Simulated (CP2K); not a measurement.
**MNDOD run of C3H8AlO (SMILES CC(C)[O][AlH])**

What is the vertical ionisation energy of C3H8AlO at MNDOD? 

The results are computed with CP2K 2026.2.

2 further runs of the same task are left out: 2 set aside as unsound or not needed.

## 1. The system as given

C3H8AlO has 13 atoms, charge 0, and is taken as a doublet. As SMILES, `CC(C)[O][AlH]`. The shape comes from a force field and isn't a relaxed structure. This is one conformer, not always the lowest.

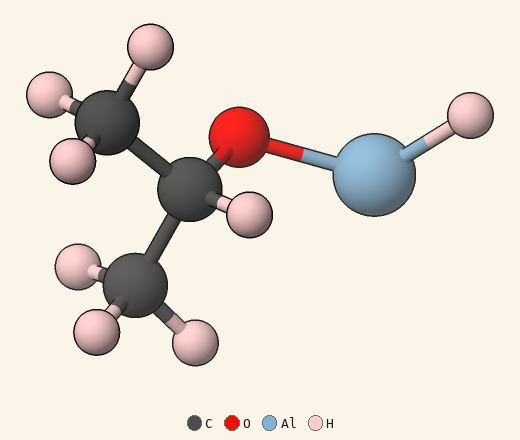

The structure, seen from a chosen angle (carbon dark grey, oxygen red, aluminium light blue, hydrogen pink).

## 2. Energy and forces at MNDOD

Contents of job.inp:

```
&FORCE_EVAL
  METHOD Quickstep
  &DFT
    MULTIPLICITY 2
    SPIN_POLARIZED T
    &QS
      METHOD MNDOD
      EPS_DEFAULT 1.0E-10
      &SE
        &COULOMB
          CUTOFF [angstrom] 50
          RC_RANGE [angstrom] 0
        &END COULOMB
        &EXCHANGE
          CUTOFF [angstrom] 50
          RC_RANGE [angstrom] 0
        &END EXCHANGE
      &END SE
    &END QS
    &POISSON
      PERIODIC NONE
      POISSON_SOLVER ANALYTIC
    &END POISSON
    &SCF
      SCF_GUESS ATOMIC
      EPS_SCF 1.0E-07
      MAX_SCF 50
      &OT
        MINIMIZER DIIS
        PRECONDITIONER FULL_SINGLE_INVERSE
      &END OT
      &OUTER_SCF
        EPS_SCF 1.0E-07
        MAX_SCF 10
      &END OUTER_SCF
    &END SCF
    &PRINT
      &MOMENTS
        PERIODIC F
        REFERENCE COM
        MAX_MOMENT 1
      &END MOMENTS
      &MO_CUBES
        NLUMO 5
        NHOMO -1
        WRITE_CUBE F
      &END MO_CUBES
      &HIRSHFELD OFF
      &END HIRSHFELD
    &END PRINT
  &END DFT
  &SUBSYS
    &CELL
      ABC 12.2 13.5 10.3
      PERIODIC NONE
    &END CELL
    &COORD
      C     -1.316200    -0.758700    -0.243500
      C     -0.091300     0.043600     0.100700
      C      1.048000    -0.933300     0.239600
      O      0.259500     0.979600    -0.935500
      Al     1.072600     2.483400    -0.340100
      H     -2.209900     0.015900    -0.357300
      H     -1.213600    -1.253000    -1.213900
      H     -1.578100    -1.427500     0.536200
      H     -0.272100     0.561600     1.124200
      H      2.001800    -0.390300     0.581900
      H      1.267900    -1.455000    -0.687000
      H      0.870200    -1.682300     1.051800
      H      0.181700     3.781200     0.157700
    &END COORD
    &TOPOLOGY
      &CENTER_COORDINATES
      &END CENTER_COORDINATES
    &END TOPOLOGY
  &END SUBSYS
  &PRINT
    &FORCES ON
    &END FORCES
  &END PRINT
&END FORCE_EVAL
&GLOBAL
  PROJECT job
  RUN_TYPE ENERGY_FORCE
  PRINT_LEVEL MEDIUM
&END GLOBAL
```

On the command line:

```bash
$ OMP_NUM_THREADS=1 cp2k.psmp job.inp > job.out
```

The program printed, cut to the lines that bear on the results:

```text
CP2K| version string:                                       CP2K version 2026.2
[...]
 GLOBAL| Method name                                                        CP2K
[...]
 GLOBAL| Run type                                                   ENERGY_FORCE
[...]
                             - Atoms:                                         13
[...]
                             - Spherical basis functions:                     33
[...]
 Number of electrons:                                                         15
[...]
     1 OT DIIS     0.80E-01    0.0     0.13150594       -25.1178729427 -2.51E+01
[...]
    42 OT DIIS     0.80E-01    0.0     0.00000009       -31.8774645946 -4.33E-12
  *** SCF run converged in    42 steps ***
  Core-core repulsion energy [eV]:                           2146.23541623030496
  Core Hamiltonian energy [eV]:                             -1348.47248970096462
  Two-electron integral energy [eV]:                        -3330.38570397381818
  Electronic energy [eV]:                                   -3013.66534168787393
  Total energy [eV]:                                         -867.42992545756897
  Atomic reference energy [eV]:                               866.41634597224322
  Heat of formation [kcal/mol]:                               -23.37370005467970
[...]
 SE_DIPOLE| Moment [Debye]         -1.08266623       1.45083630      -0.86408338
 SE_DIPOLE| Derivative [a.u.]       0.00000000       0.00000000       0.00000000
 *** WARNING in qs_scf_post_se.F:140 :: Printing of MO cube files not ***
 *** implemented for Semi-Empirical method.                           ***
 ENERGY| Total FORCE_EVAL ( QS ) energy [hartree]            -31.877464594606820
 FORCES| Atomic forces [hartree/bohr]
 FORCES|   Atom     x               y               z               |f|
 FORCES|      1 -6.07175715E-02  6.21978944E-02 -3.35179792E-02   9.31593071E-02
 FORCES|      2  1.31793238E-02  3.79781040E-02 -8.10365350E-03   4.10085376E-02
 FORCES|      3  5.43361885E-02 -3.12366178E-03  4.06111362E-02   6.79076065E-02
 FORCES|      4 -1.22659974E-02 -8.34812905E-03  3.09890081E-02   3.43578895E-02
 FORCES|      5 -2.48387155E-02  3.98201791E-02  6.09716238E-03   4.73263546E-02
 FORCES|      6  2.69048835E-02 -3.25144471E-02  3.35050776E-03   4.23354217E-02
 FORCES|      7 -3.41442227E-03 -9.90473702E-03 -7.25457301E-03   1.27432698E-02
 FORCES|      8 -1.05473989E-02 -2.61547695E-02  2.36358753E-02   3.67963883E-02
 FORCES|      9  1.73928677E-03 -5.04620719E-03 -1.62955347E-02   1.71474131E-02
 FORCES|     10 -1.43443689E-02 -1.12202059E-02 -8.33516146E-03   2.00282015E-02
 FORCES|     11  5.83206930E-03 -1.01828491E-02 -1.29986897E-02   1.75119782E-02
 FORCES|     12 -1.23023731E-03  1.54808258E-03 -5.55563588E-03   5.89704447E-03
 FORCES|     13  2.53669599E-02 -3.50492534E-02 -1.26224622E-02   4.50694949E-02
[...]
```

Run time: 2.7 s. Hardware: 1 thread of Arm Neoverse N1, shared host; peak memory 0.14 GiB.

## 3. The singlet cation

Contents of mol.inp:

```
&GLOBAL
    PROJECT_NAME mol
    RUN_TYPE ENERGY_FORCE
    PRINT_LEVEL MEDIUM
&END

&FORCE_EVAL
    METHOD QS
    &DFT
        CHARGE 1
        ! Quickstep
        &QS
            METHOD MNDOD
            EPS_DEFAULT 1.0E-10
            &SE
                &COULOMB
                    CUTOFF [angstrom] 50
                    RC_RANGE [angstrom] 0
                &END
                &EXCHANGE
                    CUTOFF [angstrom] 50
                    RC_RANGE [angstrom] 0
                &END
            &END
        &END
        ! isolated system
        &POISSON
            PERIODIC NONE
            POISSON_SOLVER ANALYTIC
        &END
        ! SCF settings
        &SCF
            SCF_GUESS ATOMIC
            EPS_SCF 1.0E-07
            MAX_SCF 40
            &OT
                MINIMIZER DIIS
                PRECONDITIONER FULL_SINGLE_INVERSE
            &END
            &OUTER_SCF
                EPS_SCF 1.0E-07
                MAX_SCF 10
            &END
        &END
        &PRINT
            &MOMENTS
                PERIODIC F
                REFERENCE COM
                MAX_MOMENT 1
            &END
            &MO_CUBES
                NLUMO 3
                NHOMO -1
                WRITE_CUBE F
            &END
            &HIRSHFELD OFF
            &END
        &END
    &END
    &SUBSYS
        ! box in angstrom
        &CELL
            ABC 12.2 13.5 10.3
            PERIODIC NONE
        &END
        &COORD
            C     -1.316200    -0.758700    -0.243500
            C     -0.091300     0.043600     0.100700
            C      1.048000    -0.933300     0.239600
            O      0.259500     0.979600    -0.935500
            Al     1.072600     2.483400    -0.340100
            H     -2.209900     0.015900    -0.357300
            H     -1.213600    -1.253000    -1.213900
            H     -1.578100    -1.427500     0.536200
            H     -0.272100     0.561600     1.124200
            H      2.001800    -0.390300     0.581900
            H      1.267900    -1.455000    -0.687000
            H      0.870200    -1.682300     1.051800
            H      0.181700     3.781200     0.157700
        &END
        &TOPOLOGY
            &CENTER_COORDINATES
            &END
        &END
    &END
    ! extra output
    &PRINT
        &FORCES ON
        &END
    &END
&END
```

On the command line:

```bash
$ OMP_NUM_THREADS=1 cp2k.psmp -i mol.inp > mol.out 2>&1
```

The program printed, cut to the lines that bear on the results:

```text
CP2K| version string:                                       CP2K version 2026.2
[...]
 GLOBAL| Method name                                                        CP2K
[...]
 GLOBAL| Run type                                                   ENERGY_FORCE
[...]
                             - Atoms:                                         13
[...]
                             - Spherical basis functions:                     33
[...]
 Number of electrons:                                                         28
[...]
     1 OT DIIS     0.80E-01    0.0     0.27785856       -24.9018800529 -2.49E+01
[...]
    18 OT DIIS     0.80E-01    0.0     0.00000008       -31.5903501348 -1.17E-12
  *** SCF run converged in    18 steps ***
  Core-core repulsion energy [eV]:                           2146.23541623030496
  Core Hamiltonian energy [eV]:                             -1327.43909476791350
  Two-electron integral energy [eV]:                        -3356.82693028929361
  Electronic energy [eV]:                                   -3005.85255991256008
  Total energy [eV]:                                         -859.61714368225546
  Atomic reference energy [eV]:                               866.41634597224322
  Heat of formation [kcal/mol]:                               156.79334204972781
[...]
 SE_DIPOLE| Moment [Debye]         -5.43240133      -6.28060779      -0.84600621
 SE_DIPOLE| Derivative [a.u.]       0.00000000       0.00000000       0.00000000
 *** WARNING in qs_scf_post_se.F:140 :: Printing of MO cube files not ***
 *** implemented for Semi-Empirical method.                           ***
 ENERGY| Total FORCE_EVAL ( QS ) energy [hartree]            -31.590350134844620
[...]
```

Wall time 1.1 s (1 thread of Arm Neoverse N1, shared host); peak memory 0.14 GiB.

## 4. Results

At MNDOD:

| quantity | value |
| --- | --- |
| doublet C3H8AlO: total energy | -31.87746 Eh |
| doublet C3H8AlO: dipole moment | 2.01 D |
| doublet C3H8AlO: heat of formation at this unrelaxed shape | -23.4 kcal/mol |
| doublet C3H8AlO: largest force on an atom | 4.790 eV/Å |
| singlet cation: total energy | -31.59035 Eh |
| singlet cation: heat of formation at this unrelaxed shape | 156.8 kcal/mol |
| singlet cation: largest force on an atom | 4.895 eV/Å |
| vertical ionisation energy (to the singlet cation) | 7.813 eV |

In words: The vertical ionisation energy comes to 7.81 eV (754 kJ/mol). The largest force (doublet C3H8AlO) is 4.79 eV/Å: the shape isn't a stationary point for this species at this level. Only the singlet of the ionised species was computed; a triplet could lie lower.
